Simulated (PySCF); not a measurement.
# PdNBr: relaxation and vibrations of the singlet

The task is one start of a wider search on PdNBr: the singlet, from a PBE0 minimum start. It is relaxed, tested by its Hessian and followed downhill if it is a saddle.

Computed with PySCF 2.14.0. Level: PBE0, basis Pd def2-SVP with ECP28, N def2-SVP, Br def2-SVP, scalar-relativistic core potentials, no spin–orbit coupling, density fitting.

## 1. The starting structure

3 atoms, charge 0, spin multiplicity 1.

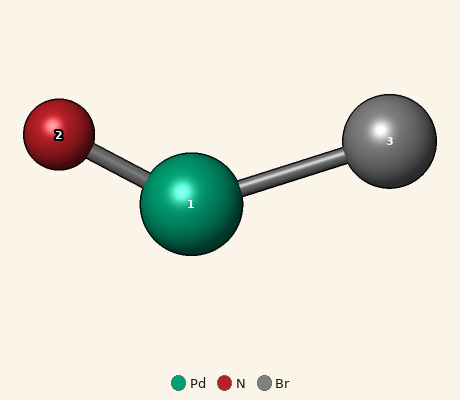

The starting geometry (palladium teal, nitrogen red, bromine grey); atoms are numbered from 1 in the order of the file.

```xyz
3
charge 0 multiplicity 1
Pd   -0.7250    0.0000   -0.4352
N    -2.3005    0.0000    0.1418
Br    1.3812    0.0000    0.5587
```

## 2. The SCF at the typed geometry

One driver script runs all steps and calls PySCF; scf.py shows how it sets up the SCF of each step. The optimiser is the driver's own. After this first run the driver tries any further starts and a stability analysis.

Contents of scf.py:

```python
from pyscf import gto, scf, dft
mol = gto.M(atom='''
Pd    -0.724987     0.000000    -0.435181
N     -2.300496     0.000000     0.141751
Br     1.381221     0.000000     0.558652''',
    basis={'Pd': 'def2-SVP', 'N': 'def2-SVP', 'Br': 'def2-SVP'},
    ecp={'Pd': 'def2-SVP'},
    charge=0, spin=0)
mf = dft.RKS(mol, xc='PBE0')
mf.grids.atom_grid = (50, 194)
aux = {'Pd': 'def2-universal-JKFIT', 'N': 'def2-universal-JKFIT', 'Br': 'def2-universal-JKFIT'}
mf = mf.density_fit(auxbasis=aux)
mf.conv_tol = 1e-08
mf.diis_space = 10
mf.max_cycle = 60
mf.init_guess = 'minao'
mf.verbose = 4
mf.kernel()
```

Launch:

```
OMP_NUM_THREADS=2 python axn.py task.json out
```

The program printed:

```text
init E= -2744.09715044224
  HOMO = -0.618352984136653  LUMO = -0.598315814234407  gap/eV = 0.54524
cycle= 1 E= -2754.69332047181  delta_E= -10.6  |g|= 1.94  |ddm|= 3.99
  HOMO = 0.0888454745713143  LUMO = 0.0921572918841666  gap/eV = 0.09012
cycle= 2 E= -2738.3871839152  delta_E= 16.3  |g|=  5.7  |ddm|= 10.2
  HOMO = -0.27069673958917  LUMO = -0.201122847846186  gap/eV = 1.89320
cycle= 3 E= -2755.31878356684  delta_E= -16.9  |g|= 1.46  |ddm|= 9.78
  HOMO = -0.32585454389217  LUMO = -0.285133247483271  gap/eV = 1.10808
cycle= 4 E= -2752.60887432817  delta_E= 2.71  |g|=    3  |ddm|= 3.27
  HOMO = -0.312908698117525  LUMO = -0.261061763507608  gap/eV = 1.41083
cycle= 5 E= -2755.90687645679  delta_E= -3.3  |g|= 0.282  |ddm|= 2.72
  HOMO = -0.273755872941953  LUMO = -0.187053123800345  gap/eV = 2.35930
cycle= 6 E= -2755.91329113364  delta_E= -0.00641  |g|= 0.219  |ddm|= 0.415
  HOMO = -0.274416770216577  LUMO = -0.188867010934792  gap/eV = 2.32793
cycle= 7 E= -2755.92783845504  delta_E= -0.0145  |g|= 0.0689  |ddm|= 0.242
  HOMO = -0.268667082964924  LUMO = -0.182369543229079  gap/eV = 2.34828
cycle= 8 E= -2755.92939111891  delta_E= -0.00155  |g|= 0.0265  |ddm|= 0.0876
  HOMO = -0.269481993861552  LUMO = -0.183625924112512  gap/eV = 2.33626
cycle= 9 E= -2755.92956111007  delta_E= -0.00017  |g|= 0.015  |ddm|= 0.0383
  HOMO = -0.269538360120798  LUMO = -0.183426133131731  gap/eV = 2.34323
cycle= 10 E= -2755.92963596619  delta_E= -7.49e-05  |g|= 0.0103  |ddm|= 0.036
  HOMO = -0.269733993290953  LUMO = -0.183396550008462  gap/eV = 2.34936
cycle= 11 E= -2755.92968734335  delta_E= -5.14e-05  |g|= 0.00344  |ddm|= 0.0402
  HOMO = -0.269712747413107  LUMO = -0.183297921885371  gap/eV = 2.35147
cycle= 12 E= -2755.92969390757  delta_E= -6.56e-06  |g|= 0.000714  |ddm|= 0.0191
  HOMO = -0.269637855519407  LUMO = -0.183235286656272  gap/eV = 2.35113
cycle= 13 E= -2755.92969412787  delta_E= -2.2e-07  |g|= 0.000146  |ddm|= 0.0027
  HOMO = -0.269625379858989  LUMO = -0.183236417898975  gap/eV = 2.35076
cycle= 14 E= -2755.92969413753  delta_E= -9.66e-09  |g|= 2.98e-05  |ddm|= 0.000364
  HOMO = -0.269623712952922  LUMO = -0.1832345368448  gap/eV = 2.35077
Extra cycle  E= -2755.92969413723  delta_E= 3.01e-10  |g|= 6.94e-05  |ddm|= 0.000109
converged SCF energy = -2755.92969413723
```

This step, with its further starts and checks, took 4.4 s on 2 threads of Arm Neoverse N1, shared host.

No lower closed-shell solution turned up in the test of internal stability.

## 3. Relaxing the singlet from the PBE0 minimum start

The program finds Cs symmetry in the start, which this walk keeps.

scf.py: that of step 2 with these lines changed.

```diff
@@ -3,3 +3,3 @@
-Pd    -0.724987     0.000000    -0.435181
-N     -2.300496     0.000000     0.141751
-Br     1.381221     0.000000     0.558652''',
+Pd    -0.725042     0.000000    -0.435109
+N     -2.300551     0.000000     0.141823
+Br     1.381166     0.000000     0.558724''',
@@ -16 +15,0 @@
-mf.init_guess = 'minao'
```

Steps of the walk:

| step | energy (Eh) | change (kJ/mol) | largest symmetric gradient (Eh/bohr) |
| --- | --- | --- | --- |
| 0 | -2755.929694 | 0.00 | 0.00050 |
| 1 | -2755.929694 | 0.00 | 0.00006 |

The walk took 4.4 s.

Geometry (Å) and forces (eV/Å) at some steps:

```
step 0
Pd  -0.725   0.000  -0.435  -0.026   0.000   0.003
N   -2.301   0.000   0.142   0.017   0.000  -0.005
Br   1.381   0.000   0.559   0.009   0.000   0.003
step 1
Pd  -0.725   0.000  -0.435  -0.002   0.000  -0.002
N   -2.300   0.000   0.142  -0.001   0.000   0.002
Br   1.381   0.000   0.559   0.004   0.000   0.000
```

After 1 steps and 0.0 kJ/mol it ends at Cs: Pd–Br 2.329 Å, Pd–N 1.677 Å; Br–Pd–N 134.6°.

## 4. Frequencies

The point is checked on the finer grid, and tightened if its gradient asks for it. The Hessian and the dipole derivatives come from central differences of analytic gradients, with steps of 0.02 bohr.

scf.py: that of step 3 with these lines changed.

```diff
@@ -3,3 +3,3 @@
-Pd    -0.725042     0.000000    -0.435109
-N     -2.300551     0.000000     0.141823
-Br     1.381166     0.000000     0.558724''',
+Pd    -0.724833     0.000000    -0.435314
+N     -2.300208     0.000000     0.141945
+Br     1.380904     0.000000     0.558705''',
@@ -10 +10 @@
-mf.grids.atom_grid = (50, 194)
+mf.grids.atom_grid = (75, 302)
@@ -13 +13 @@
-mf.conv_tol = 1e-08
+mf.conv_tol = 1e-10
```

This SCF starts from the last density.

Log of the central SCF (cycles and frontier levels):

```text
init E= -2755.92968456377
  HOMO = -0.269610936336985  LUMO = -0.183195567935749  gap/eV = 2.35148
cycle= 1 E= -2755.92968456375  delta_E= 1.64e-11  |g|= 1.15e-05  |ddm|= 1.18e-05
  HOMO = -0.269610594642002  LUMO = -0.183194680984877  gap/eV = 2.35150
cycle= 2 E= -2755.92968456318  delta_E= 5.65e-10  |g|= 5.28e-05  |ddm|= 4.43e-05
  HOMO = -0.269611041058109  LUMO = -0.183195574217783  gap/eV = 2.35148
cycle= 3 E= -2755.92968456378  delta_E= -5.98e-10  |g|= 1.46e-06  |ddm|= 3.71e-05
  HOMO = -0.269610899676883  LUMO = -0.183195425405394  gap/eV = 2.35148
cycle= 4 E= -2755.92968456378  delta_E= 4.55e-13  |g|= 2.77e-07  |ddm|= 2.07e-06
  HOMO = -0.269610923033653  LUMO = -0.183195444296756  gap/eV = 2.35148
Extra cycle  E= -2755.92968456377  delta_E= 9.09e-12  |g|= 2.84e-07  |ddm|= 2.62e-06
converged SCF energy = -2755.92968456377
```

The whole step took 50 s.

Geometry: Cs; Pd–Br 2.329 Å, Pd–N 1.678 Å; Br–Pd–N 134.6°.

Modes, for the most abundant isotopes:

```json
{"symmetry": "a'", "ω (cm⁻¹)": "104", "IR (km/mol)": "5.7", "μ (u)": "18.29", "type": "bend"}
{"symmetry": "a'", "ω (cm⁻¹)": "283", "IR (km/mol)": "16.9", "μ (u)": "78.15", "type": "stretch"}
{"symmetry": "a'", "ω (cm⁻¹)": "941", "IR (km/mol)": "15.1", "μ (u)": "15.61", "type": "stretch"}
```

No imaginary mode, so this is a minimum.

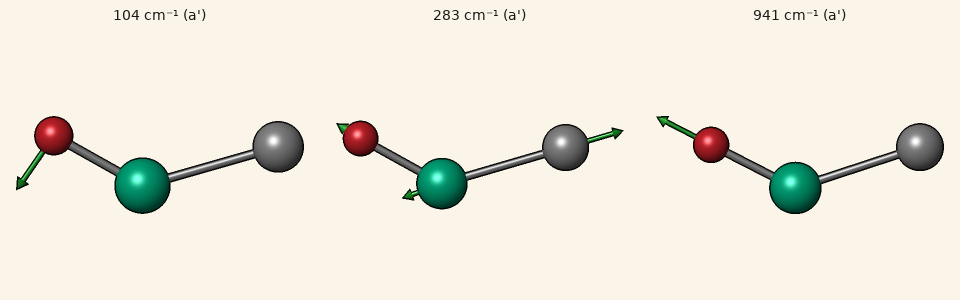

How the atoms move in 3 of the modes.

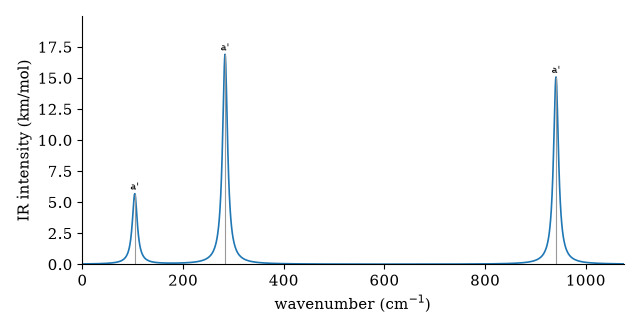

The harmonic infrared spectrum (widths in cm⁻¹). Lines are broadened to a width of 12 cm⁻¹ (Lorentzian).

Constants and moments:

- Dipole moment: 1.08 D
- Highest occupied level: -7.34 eV
- Lowest empty level: -4.99 eV
- Rotational constants: 1.15, 0.05429, 0.05184 cm⁻¹
- Zero-point energy: 7.9 kJ/mol
- Principal polarisabilities: 35.7, 41.8, 87.5 bohr³
- Atomisation energy without zero-point energy: 332 kJ/mol
- Principal traceless quadrupole moments about the centre of mass: -2.43, 0.69, 1.74 D Å
- Entropy at 298.15 K and 1 bar: 303.4 J/(mol K)
- Heat capacity Cp at 298.15 K: 50.4 J/(mol K)
- Enthalpy at 298.15 K above 0 K: 13.11 kJ/mol
- Rotational symmetry number: 1

Populations by atom (charges in e):

```json
{"atom": "Pd1", "Mulliken": "0.32", "Löwdin": "-0.23", "polar tensor": "0.62", "Mayer order to Pd1": "–"}
{"atom": "N2", "Mulliken": "-0.13", "Löwdin": "0.11", "polar tensor": "-0.22", "Mayer order to Pd1": "2.17"}
{"atom": "Br3", "Mulliken": "-0.19", "Löwdin": "0.12", "polar tensor": "-0.40", "Mayer order to Pd1": "1.08"}
```

Mulliken populations on Pd1 (outside its core potential): s 2.69, p 6.35, d 8.63, f 0.01.

## 5. The broken-symmetry singlet

A stability analysis found the closed shell of the lowest minimum unstable towards spin polarisation, so the unrestricted solution is followed.

The program finds Cs symmetry in the start, which may break. The walk stops when the largest gradient is under 0.0003 Eh/bohr and the energy has settled too.

scf.py: that of step 4 with these lines changed.

```diff
@@ -3,3 +3,3 @@
-Pd    -0.724833     0.000000    -0.435314
-N     -2.300208     0.000000     0.141945
-Br     1.380904     0.000000     0.558705''',
+Pd    -0.724865     0.000000    -0.435206
+N     -2.300240     0.000000     0.142053
+Br     1.380872     0.000000     0.558813''',
@@ -9,2 +9,2 @@
-mf = dft.RKS(mol, xc='PBE0')
-mf.grids.atom_grid = (75, 302)
+mf = dft.UKS(mol, xc='PBE0')
+mf.grids.atom_grid = (50, 194)
@@ -13 +13 @@
-mf.conv_tol = 1e-10
+mf.conv_tol = 1e-08
```

Energy and gradient, step by step:

| step | energy (Eh) | change (kJ/mol) | largest gradient (Eh/bohr) |
| --- | --- | --- | --- |
| 0 | -2755.951001 | 0.00 | 0.01547 |
| 1 | -2755.952179 | -3.09 | 0.00625 |
| 2 | -2755.952854 | -4.87 | 0.00618 |
| 3 | -2755.953319 | -6.08 | 0.00763 |
| 4 | -2755.953754 | -7.23 | 0.00651 |
| 5 | -2755.953950 | -7.74 | 0.00202 |
| 6 | -2755.953970 | -7.79 | 0.00035 |
| 7 | -2755.953970 | -7.79 | 0.00003 |

The walk took 33 s.

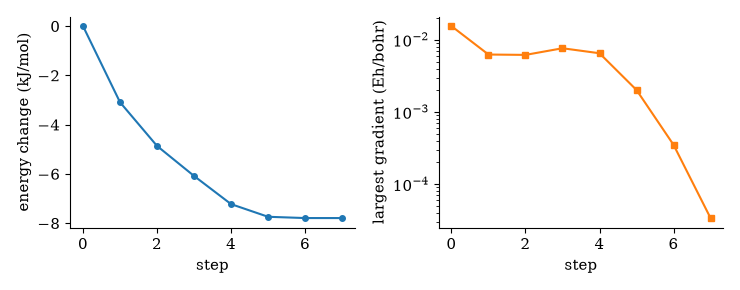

How energy and gradient fall.

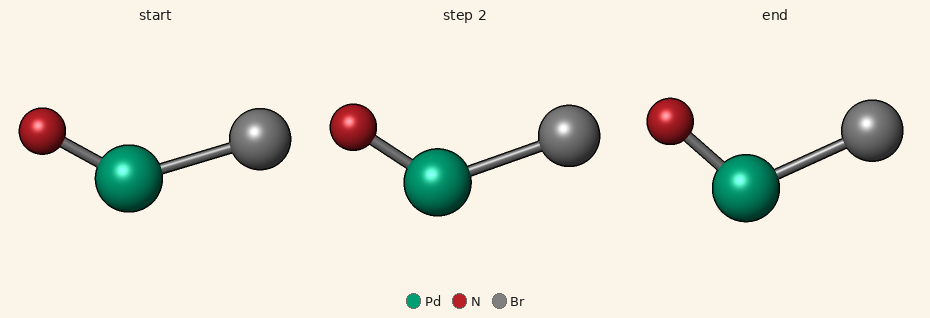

Start and end of the relaxation, with a step between.

It settles in Cs symmetry, 7.8 kJ/mol below the start, after 7 steps: Pd–Br 2.359 Å, Pd–N 1.718 Å; Br–Pd–N 114.2°.

## 6. Is it a minimum? Harmonic modes

The same treatment as at the point before.

scf.py: that of step 5 with these lines changed.

```diff
@@ -3,3 +3,3 @@
-Pd    -0.724865     0.000000    -0.435206
-N     -2.300240     0.000000     0.142053
-Br     1.380872     0.000000     0.558813''',
+Pd    -0.683518     0.000000    -0.573842
+N     -2.129269     0.000000     0.351664
+Br     1.296688    -0.000000     0.710045''',
@@ -10 +10 @@
-mf.grids.atom_grid = (50, 194)
+mf.grids.atom_grid = (75, 302)
@@ -13 +13 @@
-mf.conv_tol = 1e-08
+mf.conv_tol = 1e-10
```

Log of the central SCF (cycles and frontier levels):

```text
init E= -2755.95411037224
[... the frontier-level lines of each cycle are left out ...]
cycle= 1 E= -2755.95411037223  delta_E= 9.55e-12  |g|= 9.16e-06  |ddm|= 1.18e-05
Extra cycle  E= -2755.95411037173  delta_E= 4.96e-10  |g|= 3.47e-05  |ddm|= 3.17e-05
converged SCF energy = -2755.95411037173  <S^2> = 0.99003585  2S+1 = 2.2271379
```

The whole step took 2 min on 2 threads of Arm Neoverse N1, shared host.

Geometry: Cs; Pd–Br 2.360 Å, Pd–N 1.717 Å; Br–Pd–N 114.4°.

Modes, for the most abundant isotopes:

| ω (cm⁻¹) | IR (km/mol) | type |
| --- | --- | --- |
| 113 | 7.0 | bend |
| 268 | 15.1 | stretch |
| 808 | 1.5 | stretch |

No imaginary mode, so this is a minimum.

Here the density breaks the symmetry of the frame, and no labels are given.

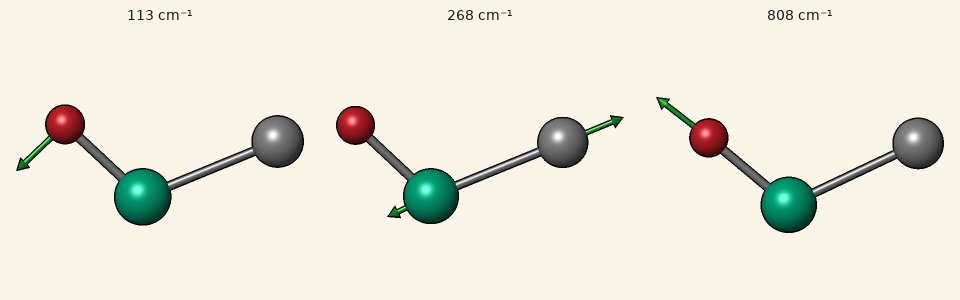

How the atoms move in 3 of the modes.

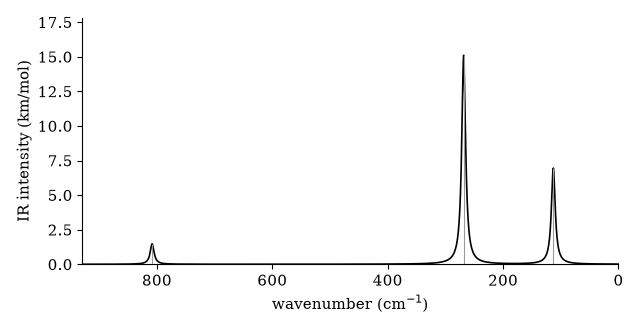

The harmonic infrared spectrum (widths in cm⁻¹). Lines are broadened to a width of 8 cm⁻¹ (Lorentzian).

Constants and moments:

* Dipole moment: 2.86 D
* Highest occupied level: -7.61 eV
* Lowest empty level: -4.12 eV
* Rotational constants: 0.6206, 0.05717, 0.05234 cm⁻¹
* Zero-point energy: 7.1 kJ/mol
* Principal polarisabilities: 33.6, 44.9, 78.5 bohr³
* Atomisation energy without zero-point energy: 396 kJ/mol
* Principal traceless quadrupole moments about the centre of mass: -3.95, -0.18, 4.14 D Å
* Entropy at 298.15 K and 1 bar: 305.8 J/(mol K)
* Heat capacity Cp at 298.15 K: 51.3 J/(mol K)
* Enthalpy at 298.15 K above 0 K: 13.19 kJ/mol
* Rotational symmetry number: 1
* Spin squared ⟨S²⟩: 0.990

Charges (e) and bond orders:

```json
{"atom": "Pd1", "Mulliken": "0.37", "Löwdin": "-0.18", "polar tensor": "0.62", "spin (Mulliken)": "0.00", "Mayer order to Pd1": "–"}
{"atom": "N2", "Mulliken": "-0.13", "Löwdin": "0.12", "polar tensor": "-0.18", "spin (Mulliken)": "0.00", "Mayer order to Pd1": "1.78"}
{"atom": "Br3", "Mulliken": "-0.24", "Löwdin": "0.06", "polar tensor": "-0.44", "spin (Mulliken)": "0.00", "Mayer order to Pd1": "1.03"}
```

Mulliken populations on Pd1 (outside its core potential): s 2.48, p 6.32, d 8.82, f 0.01.

## 7. The points found, side by side

| spin | group | bonds | imaginary modes (cm⁻¹) | ΔE (kJ/mol) | with zero-point energy |
| --- | --- | --- | --- | --- | --- |
| broken-symmetry (Ms = 0) | Cs (density of lower symmetry) | Pd–Br 2.360 Å, Pd–N 1.717 Å | none | 0.0 | 0.0 |
| singlet | Cs | Pd–Br 2.329 Å, Pd–N 1.678 Å | none | 64.1 | 65.0 |

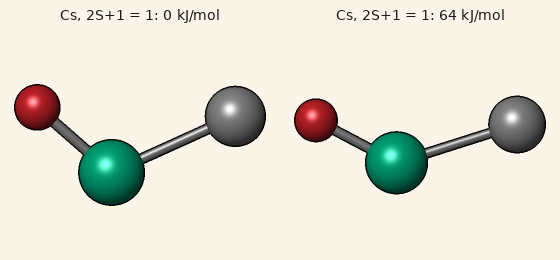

The points, lowest first (palladium teal, nitrogen red, bromine grey).

## 8. Summary of results

```
                                          quantity                                        value
                                           minimum                 broken-symmetry (Ms = 0), Cs
                                          geometry  Pd–Br 2.360 Å, Pd–N 1.717 Å; Br–Pd–N 114.4°
                                wavenumbers (cm⁻¹)                                113, 268, 808
                                     dipole moment                                       2.86 D
highest occupied, lowest empty level (either spin)                              -7.61, -4.12 eV
                        polar-tensor charge of Pd1                                      +0.62 e
                                 zero-point energy                                   7.1 kJ/mol
                               entropy at 298.15 K                              305.8 J/(mol K)
         atomisation energy (no zero-point energy)                                   396 kJ/mol
                                              ⟨S²⟩                                        0.990
```

**Reading.** The PBE0 minimum start keeps its Cs symmetry and ends in a minimum. The determinant is spin-contaminated (⟨S²⟩ = 0.99 against 0.00), so it is no pure spin state. The strongest infrared band lies at 268 cm⁻¹ (stretch). Only this shape and spin were tried, so other structures or states may lie lower. The determinant is spin-contaminated (⟨S²⟩ = 0.99, pure value 0.00). The SCF density has lower symmetry than the nuclear frame.

The search up to here took 3.7 min.
